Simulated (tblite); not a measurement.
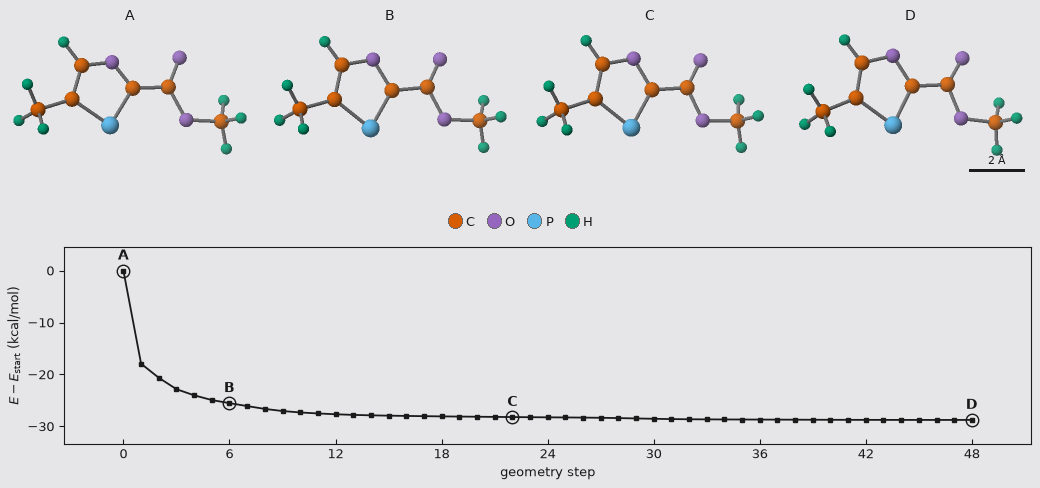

Frames of a relaxation of C$_{6}$H$_{7}$O$_{3}$P, marked on the history of the run. A ball-and-stick model, seen at a tilt.

Level of theory: GFN2-xTB geometry optimisation, gas phase in tblite 0.8.0. 

### What happens along the run?

Over 48 geometry steps the energy falls by 28.8 kcal/mol. The atom that moves furthest after the best rigid fit is an H atom (0.39 Å). Largest moves by element: H 0.39 Å, C 0.26 Å, O 0.25 Å, P 0.12 Å. Some distances before and after: C–O 1.252 → 1.344 Å, C–O 1.268 → 1.328 Å, C–O 1.396 → 1.350 Å, C–H 1.126 → 1.088 Å. Bond angles that change, for instance: C–O–C 123.2° → 110.7°, O–C–P 104.1° → 115.9°, C–C–P 101.6° → 110.0°. From step 0 to 6: P and H atoms move most (0.12 Å), energy −25.5 kcal/mol. From step 6 to 22: an H atom moves most (0.20 Å), energy −2.68 kcal/mol. From step 22 to 48: an H atom moves most (0.22 Å), energy −0.55 kcal/mol.

| step | E − E(0), kcal/mol |
| --- | --- |
| 0 | 0.00 |
| 1 | -17.93 |
| 2 | -20.63 |
| 3 | -22.83 |
| 4 | -24.01 |
| 5 | -24.93 |
| 6 | -25.52 |
| 7 | -26.09 |
| 8 | -26.63 |
| 9 | -27.04 |
| 10 | -27.32 |
| 12 | -27.67 |
| 14 | -27.87 |
| 16 | -27.99 |
| 18 | -28.07 |
| 20 | -28.14 |
| 22 | -28.21 |
| 24 | -28.26 |
| 26 | -28.31 |
| 28 | -28.40 |
| 30 | -28.54 |
| 32 | -28.63 |
| 34 | -28.67 |
| 36 | -28.69 |
| 38 | -28.71 |
| 40 | -28.73 |
| 42 | -28.75 |
| 44 | -28.76 |
| 46 | -28.76 |
| 48 | -28.76 |

The GFN2-xTB geometry optimisation behind this (17 atoms in its input) took 1.2 s of wall time on one thread of AMD EPYC, with a peak memory of 0.18 GiB. The host was shared with other jobs, which can slow a run.
